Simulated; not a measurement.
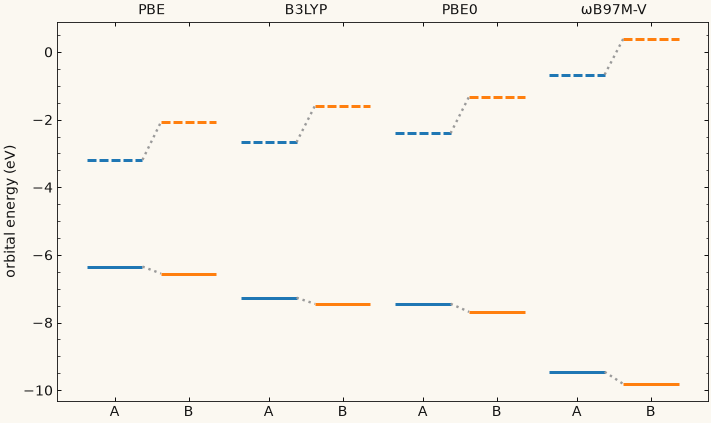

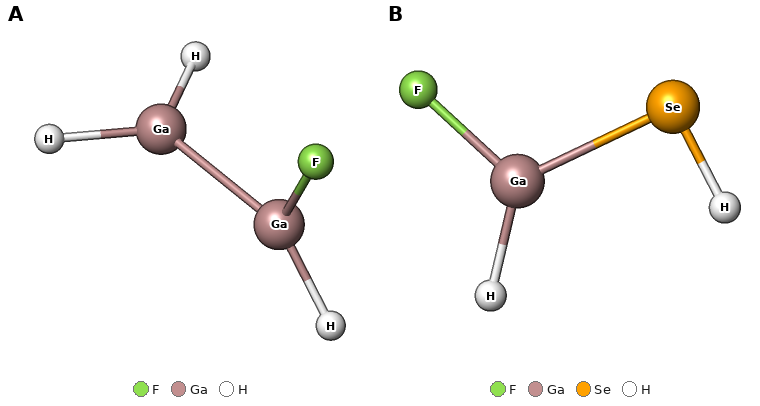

One change: A, Ga₂H₃F (SMILES [F][GaH][GaH2]), becomes B, GaH₂SeF (SMILES [F][GaH][SeH]). GaH₂ on Ga is replaced by SeH. HOMO (solid) and LUMO (dashed) computed in def2-TZVPP at PBE0-D4/def2-TZVP geometries, both minima by their frequencies, gas phase. Empty levels above zero depend strongly on the basis.

### What does the change do to HOMO and LUMO?

PBE: the HOMO falls by 0.20 eV, the LUMO rises by 1.12 eV, and the separation goes from 3.16 to 4.48 eV. B3LYP: the HOMO falls by 0.18 eV, the LUMO rises by 1.08 eV, and the separation goes from 4.60 to 5.86 eV. PBE0: the HOMO falls by 0.24 eV, the LUMO rises by 1.08 eV, and the separation goes from 5.04 to 6.36 eV. ωB97M-V: the HOMO falls by 0.36 eV, the LUMO rises by 1.05 eV, and the separation goes from 8.79 to 10.20 eV.

### Do the functionals agree on the effect?

They agree on the direction for both levels; the HOMO shift lies between −0.36 and −0.18 eV and the LUMO shift between 1.05 and 1.12 eV, while the separations themselves differ by up to 5.7 eV between functionals.
